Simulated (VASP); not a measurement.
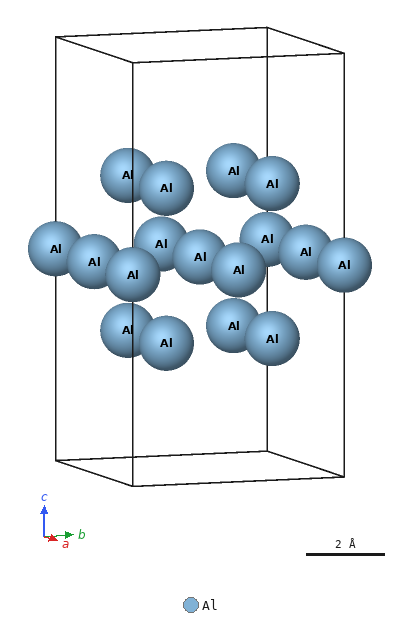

Figure 1. The structure (spheres-only view of the 2 × 2 repeat of the cell, with the vacuum cut short, seen slightly off an axis).

Al: workfunction calculation

Al (slab, 3 atoms in the cell), computed with Kohn-Sham DFT of a periodic cell, PBE, VASP PAW PBE potentials, recommended (VASP 6.6.1).

The run did not end well.

## INCAR
```
PREC = Accurate
ENCUT = 520
EDIFF = 1E-7
ISMEAR = 1
SIGMA = 0.1
LREAL = False
LASPH = True
NELM = 100
ALGO = Normal
ISIF = 2
LWAVE = False
LCHARG = True
LDIPOL = True
IDIPOL = 3
DIPOL = 0.5 0.5 0.500
GGA = PE
LELF = True
LVHAR = True
LVACPOTAV = True
KPAR = 2
```

## KPOINTS
```
regular mesh
0
Gamma
  11 11 1
```

## POSCAR
```
Al                                      
1.0
    2.9124880100      0.0000000000      0.0000000000
    0.0000000000      2.9124880100      0.0000000000
    0.0000000000      0.0000000000     21.9889459200
  Al            
     3
Direct
     0.5000000000000000    0.5000000000000000    0.4082012084752213
     0.0000000000000000    0.0000000000000000    0.5000000000000000
     0.5000000000000000    0.5000000000000000    0.5917987915247788
```

Hardware: 2 threads of Intel Xeon (Sapphire Rapids), 256 GiB of memory available, shared host.

Run as:
```bash
cat potpaw_PBE.64/Al/POTCAR > POTCAR
mpirun -np 2 vasp_std > vasp.out
```

## OSZICAR
```
N       E                     dE             d eps       ncg     rms          rms(c)
DAV:   1     0.267840616215E+02    0.26784E+02   -0.27532E+03   336   0.701E+02
DAV:   2    -0.101788889494E+02   -0.36963E+02   -0.34389E+02   560   0.903E+01
DAV:   3    -0.106619021265E+02   -0.48301E+00   -0.48050E+00   464   0.161E+01
DAV:   4    -0.106720015361E+02   -0.10099E-01   -0.10062E-01   544   0.245E+00
DAV:   5    -0.106721661198E+02   -0.16458E-03   -0.16458E-03   584   0.296E-01    0.236E+00
DAV:   6    -0.102694184673E+02    0.40275E+00   -0.16821E+00   408   0.472E+00    0.118E+00
DAV:   7    -0.102328151544E+02    0.36603E-01   -0.74985E-02   456   0.156E+00    0.525E-01
DAV:   8    -0.102195407869E+02    0.13274E-01   -0.20348E-02   504   0.693E-01    0.170E-01
DAV:   9    -0.102163175799E+02    0.32232E-02   -0.32681E-03   480   0.285E-01    0.777E-02
DAV:  10    -0.102159564529E+02    0.36113E-03   -0.10816E-03   496   0.160E-01    0.453E-02
DAV:  11    -0.102162883386E+02   -0.33189E-03   -0.81381E-04   416   0.109E-01    0.268E-02
DAV:  12    -0.102168643202E+02   -0.57598E-03   -0.18462E-04   376   0.699E-02    0.121E-02
DAV:  13    -0.102172987749E+02   -0.43445E-03   -0.44779E-05   384   0.446E-02    0.639E-03
DAV:  14    -0.102174326280E+02   -0.13385E-03   -0.68706E-06   496   0.179E-02    0.160E-03
DAV:  15    -0.102174623167E+02   -0.29689E-04   -0.31508E-06   416   0.722E-03    0.788E-04
DAV:  16    -0.102174732537E+02   -0.10937E-04   -0.81153E-07   416   0.351E-03    0.313E-04
DAV:  17    -0.102174764046E+02   -0.31509E-05   -0.25830E-07   424   0.158E-03    0.271E-04
DAV:  18    -0.102174786564E+02   -0.22518E-05   -0.38437E-08   392   0.787E-04    0.173E-04
DAV:  19    -0.102174808660E+02   -0.22096E-05   -0.11334E-07   384   0.904E-04    0.986E-05
DAV:  20    -0.102174811597E+02   -0.29370E-06   -0.76256E-09   312   0.317E-04    0.168E-05
DAV:  21    -0.102174812089E+02   -0.49183E-07   -0.15672E-09   320   0.152E-04
   1 F= -.10217481E+02 E0= -.10217552E+02  d E =0.213145E-03
```

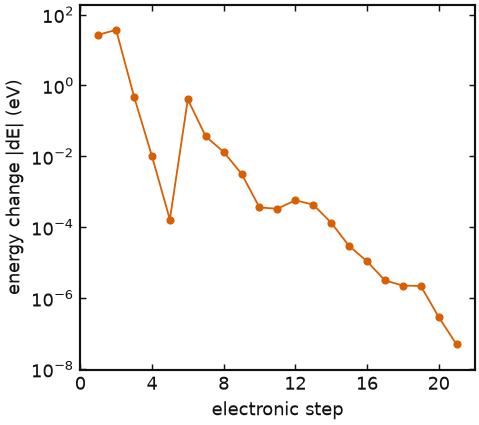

Figure 2. Convergence of the self-consistent field: energy change |dE| against the electronic step. It takes 21 electronic steps. The density is held fixed in the first few steps, and dE rises again when its update begins.

## Parts of OUTCAR
```
PREC = Accurate
   ENCUT = 520
   EDIFF = 1E-7
   ISMEAR = 1
   LREAL = False
   LASPH = True
   NELM = 100
   ISIF = 2
   GGA = PE

 ion  position               nearest neighbor table
   1  0.500  0.500  0.408-   2 2.88   2 2.88   2 2.88   2 2.88
   2  0.000  0.000  0.500-   1 2.88   3 2.88   1 2.88   3 2.88   1 2.88   3 2.88   1 2.88   3 2.88

   3  0.500  0.500  0.592-   2 2.88   2 2.88   2 2.88   2 2.88

  LATTYP: Found a simple tetragonal cell.
 ALAT       =     2.9124880100
 C/A-ratio  =     7.5498837573

  Lattice vectors:

 A1 = (   2.9124880100,   0.0000000000,   0.0000000000)
 A2 = (   0.0000000000,   2.9124880100,   0.0000000000)
 A3 = (   0.0000000000,   0.0000000000,  21.9889459200)

Analysis of symmetry for initial positions (statically):
=====================================================================
 Subroutine PRICEL returns:
 Original cell was already a primitive cell.

 Routine SETGRP: Setting up the symmetry group for a
 simple tetragonal supercell.

 Subroutine GETGRP returns: Found 16 space group operations
 (whereof 16 operations were pure point group operations)
 out of a pool of 16 trial point group operations.

The static configuration has the point symmetry D_4h.

Analysis of symmetry for dynamics (positions and initial velocities):
=====================================================================
 Subroutine PRICEL returns:
 Original cell was already a primitive cell.

 Routine SETGRP: Setting up the symmetry group for a
 simple tetragonal supercell.

 Subroutine GETGRP returns: Found 16 space group operations
 (whereof 16 operations were pure point group operations)
 out of a pool of 16 trial point group operations.

The dynamic configuration has the point symmetry D_4h.

 Subroutine INISYM returns: Found 16 space group operations
 (whereof 16 operations are pure point group operations),
 and found     1 'primitive' translations

----------------------------------------------------------------------------------------

                                     Primitive cell

  volume of cell :     186.5231

  direct lattice vectors                    reciprocal lattice vectors
     2.912488010  0.000000000  0.000000000     0.343349053  0.000000000  0.000000000
     0.000000000  2.912488010  0.000000000     0.000000000  0.343349053  0.000000000
     0.000000000  0.000000000 21.988945920     0.000000000  0.000000000  0.045477396

  length of vectors
     2.912488010  2.912488010 21.988945920     0.343349053  0.343349053  0.045477396

  position of ions in fractional coordinates (direct lattice)
     0.500000000  0.500000000  0.408201208
     0.000000000  0.000000000  0.500000000
     0.500000000  0.500000000  0.591798792

  ion indices of the primitive-cell ions
   primitive index   ion index
                 1           1
                 2           2
                 3           3

----------------------------------------------------------------------------------------

 KPOINTS: regular mesh

Automatic generation of k-mesh.
 Grid dimensions read from file:
 generate k-points for:   11   11    1

 Generating k-lattice:

  Cartesian coordinates                     Fractional coordinates (reciprocal lattice)
     0.031213550  0.000000000  0.000000000     0.090909091  0.000000000  0.000000000
     0.000000000  0.031213550  0.000000000     0.000000000  0.090909091  0.000000000
     0.000000000  0.000000000  0.045477396     0.000000000  0.000000000  1.000000000

  Length of vectors
     0.031213550  0.031213550  0.045477396

  Shift w.r.t. Gamma in fractional coordinates (k-lattice)
     0.000000000  0.000000000  0.000000000

 Subroutine IBZKPT returns following result:
 ===========================================

 Found     21 irreducible k-points:

 Following reciprocal coordinates:
            Coordinates               Weight
  0.000000  0.000000  0.000000      1.000000
  0.090909  0.000000  0.000000      4.000000
  0.181818  0.000000  0.000000      4.000000
  0.272727  0.000000  0.000000      4.000000
  0.363636  0.000000  0.000000      4.000000
  0.454545  0.000000  0.000000      4.000000
  0.090909  0.090909  0.000000      4.000000
  0.181818  0.090909  0.000000      8.000000
  0.272727  0.090909  0.000000      8.000000
  0.363636  0.090909  0.000000      8.000000
  0.454545  0.090909  0.000000      8.000000
  0.181818  0.181818  0.000000      4.000000
  0.272727  0.181818  0.000000      8.000000
  0.363636  0.181818  0.000000      8.000000
  0.454545  0.181818  0.000000      8.000000
  0.272727  0.272727  0.000000      4.000000
  0.363636  0.272727  0.000000      8.000000
  0.454545  0.272727  0.000000      8.000000
  0.363636  0.363636  0.000000      4.000000
  0.454545  0.363636  0.000000      8.000000
  0.454545  0.454545  0.000000      4.000000
   k-points           NKPTS =     21   k-points in BZ     NKDIM =     21   number of bands    NBANDS=      8
   number of dos      NEDOS =    301   number of ions     NIONS =      3
   total plane-waves  NPLWV =  96768
   dimension x,y,z NGX =    24 NGY =   24 NGZ =  168
   dimension x,y,z NGXF=    48 NGYF=   48 NGZF=  336
   ions per type =               3
   NGX,Y,Z   is equivalent  to a cutoff of  13.70, 13.70, 12.70 a.u.
   NGXF,Y,Z  is equivalent  to a cutoff of  27.40, 27.40, 25.40 a.u.
 SYSTEM =  unknown system
   PREC   = accura    normal or accurate (medium, high low for compatibility)
   ISTART =      0    job   : 0-new  1-cont  2-samecut
   ICHARG =      2    charge: 1-file 2-atom 10-const
   ISPIN  =      1    spin polarized calculation?
   LNONCOLLINEAR =      F non collinear calculations
   LSORBIT =      F    spin-orbit coupling
   LASPH  =      T    aspherical Exc in radial PAW
   ENCUT  =  520.0 eV  38.22 Ry    6.18 a.u.   5.42  5.42 40.88*2*pi/ulx,y,z
   NELM   =    100;   NELMIN=  2; NELMDL= -5     # of ELM steps
   EDIFF  = 0.1E-06   stopping-criterion for ELM
   LREAL  =      F    real-space projection
   EDIFFG = 0.1E-05   stopping-criterion for IOM
   NSW    =      0    number of steps for IOM
   IBRION =     -1    ionic relax: 0-MD 1-quasi-New 2-CG
   NFREE  =      0    steps in history (QN), initial steepest desc. (CG)
   ISIF   =      2    stress and relaxation
   ISYM   =      2    0-nonsym 1-usesym 2-fastsym
   POTIM  = 0.5000    time-step for ionic-motion
   TEBEG  =    0.0;   TEEND  =   0.0 temperature during run
   PSTRESS=    0.0 pullay stress
   NELECT =       9.0000    total number of electrons
   NUPDOWN=      -1.0000    fix difference up-down
   EMIN   =  10.00;   EMAX   =-10.00  energy-range for DOS
   EFERMI =   0.00;   METHOD = LEGACY
   ISMEAR =     1;   SIGMA  =   0.10  broadening in eV -4-tet -1-fermi 0-gaus
   EFERMI_NEDOS =   21; number of points for ismear=-14 and -15
   IALGO  =     38    algorithm
   IMIX   =      4    mixing-type and parameters
     AMIX     =   0.40;   BMIX     =  1.00
     AMIX_MAG =   1.60;   BMIX_MAG =  1.00
  volume/ion in A,a.u.               =      62.17       419.57
  Fermi-wavevector in a.u.,A,eV,Ry     =   0.595998  1.126273  4.832974  0.355214
  Thomas-Fermi vector in A             =   1.646176
   LORBIT       =      0    0 simple, 1 ext, 2 COOP (PROOUT), +10 PAW based schemes
   GGA     = PE    functional components
   LHFCALC =     F    Hartree Fock is set to
   AEXX    =    0.0000 exact exchange contribution
   IVDW    =     0    specifies the selected vdW correction
   LEPSILON=     F    determine dielectric tensor
   LRPA    =     F    only Hartree local field effects (RPA)
 non-spin polarized calculation
 Methfessel and Paxton  Order N= 1 SIGMA  =   0.10
  energy-cutoff  :      520.00
  volume of cell :      186.52
 maximum number of plane-waves:      5081
 NGX is ok and might be reduce to    24
   NGX = 11   NGY = 11   NGZ = 81

 number of electron       9.0000000 magnetization

 dipolmoment           0.000000      0.000000     -0.000000 electrons x Angstroem

 Free energy of the ion-electron system (eV)
  ---------------------------------------------------
  ext. energy  EPLUGINS =         0.00000000
  ---------------------------------------------------
  free energy    TOTEN  =       -10.21748121 eV

  energy without entropy =      -10.21769435  energy(sigma->0) =      -10.21755226

 E-fermi :  -1.0205     XC(G=0):  -3.6715     alpha+bet : -3.9479

 val. band max:       -1.0659222058   @ k =   0.4545   0.4545   0.0000
 cond. band min:      -0.9657701240   @ k =   0.3636   0.2727   0.0000
 fundamental gap:      0.1001520818
 Fermi energy:        -1.0204612393

 k-point     1 :       0.0000    0.0000    0.0000
  band No.  band energies     occupation
      1     -11.1014      2.00000
      2      -8.8711      2.00000
      3      -5.5472      2.00000
      4      -2.5787      2.00000
      5       1.2082      0.00000
      6       2.8619      0.00000
      7       3.3322      0.00000
      8       4.3793      0.00000

 k-point     2 :       0.0909    0.0000    0.0000
  band No.  band energies     occupation
      1     -10.9579      2.00000
      2      -8.7292      2.00000
      3      -5.4066      2.00000
      4      -2.4454      2.00000
      5       1.3346      0.00000
      6       2.5162      0.00000
      7       3.0062      0.00000
      8       3.4799      0.00000

 k-point     3 :       0.1818    0.0000    0.0000
  band No.  band energies     occupation
      1     -10.5281      2.00000
      2      -8.3044      2.00000
      3      -4.9863      2.00000
      4      -2.0484      2.00000
      5       0.0580     -0.00000
      6       1.7861      0.00000
      7       2.1969      0.00000
      8       3.4399      0.00000

 k-point     4 :       0.2727    0.0000    0.0000
  band No.  band energies     occupation
      1      -9.8146      2.00000
      2      -7.5995      2.00000
      3      -4.2914      2.00000
      4      -2.1902      2.00000
      5      -1.4182      2.00000
      6       0.0102     -0.00000
      7       2.3775      0.00000
      8       3.3474      0.00000

 k-point     5 :       0.3636    0.0000    0.0000
  band No.  band energies     occupation
      1      -8.8216      2.00000
      2      -6.6195      2.00000
      3      -4.2283      2.00000
      4      -3.3299      2.00000
      5      -2.1067      2.00000
      6      -0.3892     -0.00000
      7       1.2207      0.00000
      8       3.5348      0.00000

 [... the levels of 15 k-points are left out ...]

 k-point    21 :       0.4545    0.4545    0.0000
  band No.  band energies     occupation
      1      -4.1555      2.00000
      2      -3.1425      2.00000
      3      -2.0252      2.00000
      4      -1.8895      2.00000
      5      -1.0659      1.68832
      6      -0.8496     -0.03636
      7       0.2935     -0.00000
      8       1.0911      0.00000

------------------------ aborting loop because EDIFF is reached ----------------------------------------

  FORCE on cell =-STRESS in cart. coord.  units (eV):
  Direction    XX          YY          ZZ          XY          YZ          ZX
  --------------------------------------------------------------------------------------
  -------------------------------------------------------------------------------------
  Total       -2.4376012     -2.4376012      0.0135255      0.0000000     -0.0000000      0.0000000
  in kB      -20.9382570    -20.9382570      0.1161797      0.0000000     -0.0000000      0.0000000
  external PRESSURE =     -13.9201114 kB  Pullay stress =       0.0000000 kB

 VOLUME and BASIS-vectors are now :
 -----------------------------------------------------------------------------
  energy-cutoff  :      520.00
  volume of cell :      186.52
      direct lattice vectors                 reciprocal lattice vectors
     2.912488010  0.000000000  0.000000000     0.343349053  0.000000000  0.000000000
     0.000000000  2.912488010  0.000000000     0.000000000  0.343349053  0.000000000
     0.000000000  0.000000000 21.988945920     0.000000000  0.000000000  0.045477396

 POSITION                                       TOTAL-FORCE (eV/Angst)
 -----------------------------------------------------------------------------------
      1.45624      1.45624      8.97591         0.000000      0.000000     -0.003743
      0.00000      0.00000     10.99447        -0.000000      0.000000      0.000000
      1.45624      1.45624     13.01303        -0.000000      0.000000      0.003743
 -----------------------------------------------------------------------------------
    total drift:                                0.000000      0.000000      0.000000

  FREE ENERGIE OF THE ION-ELECTRON SYSTEM (eV)
  ---------------------------------------------------
  free  energy   TOTEN  =       -10.2174812089 eV

  energy  without entropy=      -10.2176943537  energy(sigma->0) =      -10.21755226

 vacuum level on the upper side and lower side of the slab         3.369         3.369
```

## What the run reported

| quantity | value |
| --- | --- |
| outcome | ended with an error |
| wall time | 28 s (CPU time 51 s) |

## Diagnosis

The run ended with an error. Further notes kept with the run: ELF: KPAR>1 not implemented, sorry. ---->  I REFUSE TO CONTINUE WITH THIS SICK JOB ... BYE!!! <----.
